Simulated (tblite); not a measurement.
**Run report: C$_{7}$H$_{12}$FNSi, geometry relaxation (part 1 of 2)**

The run: geometry relaxation of C$_{7}$H$_{12}$FNSi. Method and program: GFN2-xTB geometry optimisation, gas phase (tblite 0.8.0).

It belongs to a series of runs on one base structure; here: SiH2 inserted into a C-F bond.

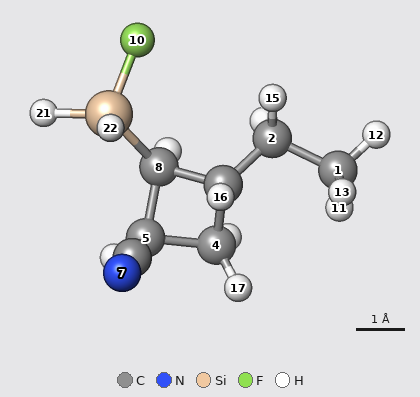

The input geometry (ball-and-stick view, seen at a tilt; atoms are numbered from 1 in the order of the input). Bond lengths as drawn: C–C 1.46 to 1.54 Å, C–H 1.10 to 1.14 Å, C–N 1.14 Å, C–Si 1.83 Å, F–Si 1.68 Å and H–Si 1.47 to 1.48 Å.

The input:
```
{"job": {"kind": "relax", "xc": "GFN2-xTB", "basis": "xTB"}, "charge": 0, "multiplicity": 1}
C      2.689600    -0.551200    -0.189900
C      1.547400     0.479700    -0.204300
C      0.281900    -0.202600     0.158500
C     -0.201000    -1.313900    -0.756600
C     -1.597000    -0.780300    -0.434400
C     -1.992700    -1.221400     0.901200
N     -2.294200    -1.563300     1.946800
C     -0.911000     0.580400    -0.393800
Si    -1.627600     1.845600     0.724300
F     -0.616300     3.191800     0.668800
H      2.510900    -1.245900    -1.027200
H      3.677400    -0.043100    -0.275700
H      2.641500    -1.106000     0.799900
H      1.482300     0.972500    -1.202000
H      1.783500     1.230700     0.608300
H      0.148200    -0.530600     1.214700
H     -0.014200    -2.339800    -0.408100
H      0.082100    -1.125700    -1.821700
H     -2.344500    -0.927000    -1.232300
H     -0.634500     0.935500    -1.410500
H     -2.936600     2.298100     0.201500
H     -1.685800     1.435900     2.131800
```

The first line tells a small driver script what to run in tblite; the rest is the geometry in Å.

Hardware: 1 CPU thread, shared host.

Launched with:
```bash
OMP_NUM_THREADS=1 python <driver script> task.json out
```

Log:
```
step      E/eV     max force
  0    -829.41115    2.413
  1    -829.69491    2.590
  2    -829.63860    7.823
  3    -829.91758    1.082
  4    -829.96234    0.626
  5    -830.03634    0.420
  6    -830.06636    0.441
  7    -830.10095    0.466
  8    -830.12436    0.384
  9    -830.14312    0.294
 10    -830.15780    0.366
 11    -830.17217    0.399
 12    -830.18637    0.299
 13    -830.19846    0.222
 14    -830.20625    0.177
 15    -830.21143    0.158
 16    -830.21609    0.163
 17    -830.22084    0.138
 18    -830.22558    0.161
 19    -830.23013    0.175
 20    -830.23462    0.148
 21    -830.23921    0.141
 22    -830.24391    0.147
 23    -830.24865    0.168
 24    -830.25332    0.165
 25    -830.25805    0.177
 26    -830.26314    0.186
 27    -830.26874    0.187
 28    -830.27460    0.162
 29    -830.28030    0.145
 30    -830.28550    0.154
 31    -830.29030    0.183
 32    -830.29466    0.197
 33    -830.29811    0.148
 34    -830.30059    0.151
 35    -830.30235    0.277
 36    -830.30319    0.310
 37    -830.30562    0.130
 38    -830.30804    0.317
 39    -830.31130    0.405
 40    -830.31415    0.325
 41    -830.31697    0.103
 42    -830.31881    0.133
 43    -830.32063    0.193
 44    -830.32249    0.185
 45    -830.32502    0.140
 46    -830.32797    0.129
 47    -830.33114    0.190
 48    -830.33440    0.204
 49    -830.33769    0.121
 50    -830.34059    0.131
 51    -830.34290    0.161
 52    -830.34459    0.186
 53    -830.34561    0.170
 54    -830.34736    0.106
 55    -830.34939    0.083
 56    -830.35112    0.097
 57    -830.35300    0.086
 58    -830.35442    0.078
 59    -830.35547    0.070
 60    -830.35616    0.103
 61    -830.35666    0.060
 62    -830.35716    0.058
 63    -830.35772    0.066
 64    -830.35816    0.048
 65    -830.35839    0.030
 66    -830.35861    0.029
 67    -830.35877    0.032
 68    -830.35894    0.032
 69    -830.35907    0.025
 70    -830.35917    0.028
 71    -830.35930    0.024
 72    -830.35945    0.027
 73    -830.35959    0.028
 74    -830.35968    0.020
 75    -830.35973    0.027
 76    -830.35977    0.016
 77    -830.35981    0.016
 78    -830.35985    0.016
 79    -830.35989    0.015
 80    -830.35995    0.015
 81    -830.36000    0.018
 82    -830.36004    0.019
 83    -830.36009    0.019
 84    -830.36017    0.030
 85    -830.36027    0.035
 86    -830.36039    0.038
 87    -830.36049    0.026
 88    -830.36057    0.023
 89    -830.36066    0.020
 90    -830.36076    0.018
 91    -830.36084    0.014
 92    -830.36088    0.012
 93    -830.36090    0.011
 94    -830.36092    0.014
 95    -830.36095    0.011
 96    -830.36097    0.010
```

Trajectory as extended XYZ (Å, eV, eV/Å), 10 of the 97 frames kept, from step=0 to step=96:
```
22
Properties=species:S:1:pos:R:3:forces:R:3 step=0 energy=-829.41115
C     2.6896   -0.5512   -0.1899    0.1570  -0.0270   0.5480
C     1.5474    0.4797   -0.2043    1.9690   0.4590   1.1290
C     0.2819   -0.2026    0.1585    0.1690   0.4240  -0.7410
C    -0.2010   -1.3139   -0.7566    0.2300  -1.4110   0.1670
C    -1.5970   -0.7803   -0.4344   -0.7290  -0.4930  -1.0160
C    -1.9927   -1.2214    0.9012   -0.1730   0.3260  -1.4350
N    -2.2942   -1.5633    1.9468   -0.1100  -0.1690   0.3050
C    -0.9110    0.5804   -0.3938   -0.2600   0.3050   0.4920
Si   -1.6276    1.8456    0.7243   -0.3030   2.2830   0.7190
F    -0.6163    3.1918    0.6688   -0.9200  -1.2300   0.0680
H     2.5109   -1.2459   -1.0272    0.4600   0.1630   0.5220
H     3.6774   -0.0431   -0.2757   -0.7240  -0.5960  -0.0390
H     2.6415   -1.1060    0.7999    0.2340   0.5370  -1.2850
H     1.4823    0.9725   -1.2020    0.0920  -0.2630   0.8210
H     1.7835    1.2307    0.6083   -0.2810  -0.3350  -1.0530
H     0.1482   -0.5306    1.2147    0.4370   0.5650  -0.6540
H    -0.0142   -2.3398   -0.4081    0.1730   0.1040  -0.5070
H     0.0821   -1.1257   -1.8217   -0.2420  -0.4640   0.9040
H    -2.3445   -0.9270   -1.2323   -0.2030  -0.1110   0.6210
H    -0.6345    0.9355   -1.4105   -0.4600  -0.2240   0.5700
H    -2.9366    2.2981    0.2015    0.3630  -0.0080   0.1650
H    -1.6858    1.4359    2.1318    0.1220   0.1640  -0.3000
22
Properties=species:S:1:pos:R:3:forces:R:3 step=11 energy=-830.17217
C     2.7549   -0.5603   -0.1739   -0.0250   0.0270  -0.0500
C     1.6431    0.4836   -0.2009   -0.1030  -0.0640   0.0370
C     0.3031   -0.1710    0.1051   -0.0410   0.0890  -0.1900
C    -0.2082   -1.3648   -0.7357    0.0420   0.0240   0.0990
C    -1.6365   -0.8259   -0.4902    0.0600   0.1710   0.0610
C    -2.0911   -1.2686    0.8012   -0.0220  -0.0520   0.0790
N    -2.3575   -1.5792    1.8715   -0.1070  -0.0250  -0.2350
C    -0.9860    0.5753   -0.3276    0.0560   0.0560   0.0710
Si   -1.7173    1.9181    0.7885    0.0180  -0.1110   0.0010
F    -0.6914    3.1592    0.6835   -0.0210   0.0220  -0.0140
H     2.6092   -1.2620   -0.9891    0.0370  -0.0950  -0.0490
H     3.7317   -0.1032   -0.2899    0.0500   0.0730   0.0060
H     2.7423   -1.1202    0.7594   -0.0160   0.0800   0.0060
H     1.6138    0.9874   -1.1747    0.0170  -0.1670   0.0790
H     1.8171    1.2550    0.5554    0.0560  -0.0480  -0.0710
H     0.2647   -0.4201    1.1808   -0.0310   0.0150  -0.3980
H     0.0153   -2.3766   -0.4021   -0.0240   0.0160   0.1150
H     0.0680   -1.2688   -1.7890   -0.0280   0.0360   0.1310
H    -2.4183   -0.9546   -1.2474    0.1950  -0.0290   0.0550
H    -0.8188    0.9931   -1.3314   -0.0160  -0.1060   0.1120
H    -2.9689    2.4027    0.2262   -0.0230   0.0350   0.0760
H    -1.6796    1.5203    2.1795   -0.0740   0.0550   0.0780
22
Properties=species:S:1:pos:R:3:forces:R:3 step=21 energy=-830.23921
C     2.7856   -0.5690   -0.1910    0.0100   0.0000   0.0250
C     1.6710    0.4688   -0.2496   -0.0240   0.0320   0.0380
C     0.3235   -0.1447    0.0783   -0.0830  -0.0010  -0.0450
C    -0.1954   -1.3602   -0.7055   -0.1120  -0.0410  -0.0050
C    -1.6206   -0.8073   -0.4743   -0.0430   0.0160  -0.0010
C    -2.1493   -1.2816    0.7734   -0.0040  -0.0770  -0.0190
N    -2.5196   -1.6662    1.7861   -0.0500   0.0270  -0.0580
C    -0.9815    0.5996   -0.3096   -0.0370  -0.0700  -0.0010
Si   -1.7297    1.9230    0.8348    0.0890  -0.0230  -0.0890
F    -0.7155    3.1752    0.6893   -0.0620  -0.0730   0.0540
H     2.6798   -1.3089   -0.9790   -0.0550  -0.0140  -0.0480
H     3.7491   -0.0828   -0.3090    0.0660  -0.0200   0.0240
H     2.7659   -1.0892    0.7636    0.0480   0.0220   0.0290
H     1.6591    0.9367   -1.2365   -0.0690  -0.0390  -0.0140
H     1.8700    1.2500    0.4885    0.0060   0.0520  -0.0840
H     0.2827   -0.4037    1.1430    0.0920   0.1030  -0.0300
H     0.0258   -2.3488   -0.3042   -0.0220   0.0290  -0.0140
H     0.0556   -1.3262   -1.7675    0.0550   0.0210   0.1140
H    -2.3605   -0.9561   -1.2675    0.0680   0.0810   0.0420
H    -0.8684    1.0148   -1.3203    0.0790   0.0190   0.1140
H    -2.9947    2.4199    0.3119   -0.0050  -0.0260  -0.0020
H    -1.7433    1.5762    2.2440    0.0520  -0.0160  -0.0300
22
Properties=species:S:1:pos:R:3:forces:R:3 step=32 energy=-830.29466
C     2.8092   -0.5520   -0.2069    0.0400  -0.0750   0.0040
C     1.6784    0.4626   -0.3391    0.0510   0.0080  -0.0010
C     0.3567   -0.1264    0.1186   -0.0080  -0.0430  -0.0040
C    -0.1864   -1.3634   -0.6158   -0.1180  -0.0080  -0.0160
C    -1.6086   -0.7742   -0.4666   -0.0490  -0.0450  -0.0030
C    -2.2780   -1.3039    0.6886    0.0100  -0.0060   0.1040
N    -2.7916   -1.7633    1.6041    0.0710   0.1160  -0.1430
C    -0.9483    0.6124   -0.2581   -0.1000  -0.0270  -0.0120
Si   -1.7336    1.9048    0.8847    0.0040  -0.0060   0.0430
F    -0.7444    3.1752    0.7592   -0.0540   0.0260   0.0170
H     2.6949   -1.3421   -0.9439    0.0060  -0.0460  -0.0260
H     3.7824   -0.0891   -0.3508   -0.0470   0.0640  -0.0560
H     2.8013   -1.0115    0.7776   -0.0200   0.0240   0.0740
H     1.6062    0.7910   -1.3782   -0.0220  -0.0080  -0.0240
H     1.8968    1.3402    0.2697   -0.0010   0.0650   0.0220
H     0.3968   -0.3103    1.1951   -0.0100  -0.0410   0.0110
H    -0.0148   -2.3452   -0.1748    0.0190   0.0720   0.0020
H     0.1132   -1.3674   -1.6639    0.0270  -0.0640   0.0440
H    -2.2932   -0.8625   -1.3159    0.0900  -0.0190  -0.0430
H    -0.8086    1.0483   -1.2534   -0.0090   0.0600   0.0100
H    -3.0291    2.3491    0.3764    0.1100  -0.0250   0.0310
H    -1.7098    1.5471    2.2924    0.0090  -0.0220  -0.0330
22
Properties=species:S:1:pos:R:3:forces:R:3 step=43 energy=-830.32063
C     2.8179   -0.5403   -0.2143    0.0260   0.0080  -0.0150
C     1.6687    0.4441   -0.4071    0.0170  -0.0070  -0.0170
C     0.3694   -0.1229    0.1343    0.0300   0.0390  -0.0110
C    -0.1832   -1.3805   -0.5542    0.0380   0.0310   0.0300
C    -1.5929   -0.7568   -0.5021   -0.0370  -0.0010   0.0110
C    -2.3600   -1.2801    0.5890   -0.1220  -0.0390   0.1450
N    -2.9576   -1.7297    1.4571    0.0910   0.1010  -0.1090
C    -0.9366    0.6216   -0.2293    0.0250   0.0210  -0.0100
Si   -1.7180    1.8743    0.9610   -0.0360  -0.0360  -0.0150
F    -0.8151    3.2082    0.8427    0.0380  -0.0480   0.0330
H     2.7057   -1.3941   -0.8789   -0.0020  -0.0090   0.0290
H     3.7671   -0.0593   -0.4307    0.0470  -0.0090  -0.0280
H     2.8442   -0.9080    0.8094    0.0040   0.0470   0.0000
H     1.5535    0.6640   -1.4721    0.0280   0.0100   0.0120
H     1.8934    1.3844    0.1014   -0.0320  -0.0170   0.0250
H     0.4598   -0.2753    1.2134   -0.0370   0.0000  -0.0190
H    -0.0493   -2.3260   -0.0317   -0.0290  -0.0070  -0.0250
H     0.1714   -1.4715   -1.5798    0.0000  -0.0450   0.0130
H    -2.1933   -0.8335   -1.4109   -0.0140   0.0180  -0.0460
H    -0.7969    1.1282   -1.1897    0.0330  -0.0510  -0.0580
H    -3.0072    2.2971    0.4374   -0.0650  -0.0150   0.0660
H    -1.6516    1.4754    2.3543   -0.0020   0.0070  -0.0100
```

Run time: the GFN2-xTB geometry optimisation behind this (22 atoms in its input) took 0.76 s of wall time on one thread of Arm Neoverse V2, with a peak memory of 0.18 GiB. The machine was shared with other jobs.
